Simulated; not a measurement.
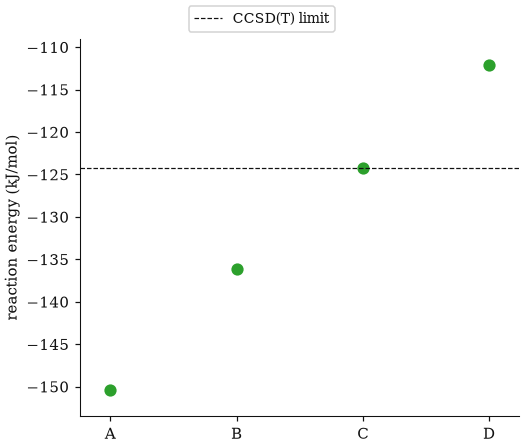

Electronic reaction energy of CH₅BO (BCO) + H₂ ([H][H]) → CH₅B (BC) + H₂O (O) (SMILES in brackets) at several levels (functionals in def2-TZVPP unless a basis is named), isolated molecules at PBE0-D4 triple-zeta geometries, minima by their frequencies, no zero-point or thermal terms. The line is frozen-core CCSD(T) at the basis limit (MP2 extrapolated from triple and quadruple zeta, plus CCSD(T) less MP2 in a smaller set). No dispersion term is added to BHLYP. The distance of HF/def2-SVP to the limit includes basis error. The limit lies 6.0 kJ/mol from CCSD(T)/def2-TZVPP, so the line itself is uncertain by a part of that.

**The letters stand for BHLYP, HF/def2-SVP, MP2/def2-limit and r2SCAN-D4. Which is which?**

A: HF/def2-SVP (−150.4 kJ/mol); B: BHLYP (−136.2 kJ/mol); C: MP2/def2-limit (−124.2 kJ/mol); D: r2SCAN-D4 (−112.1 kJ/mol).
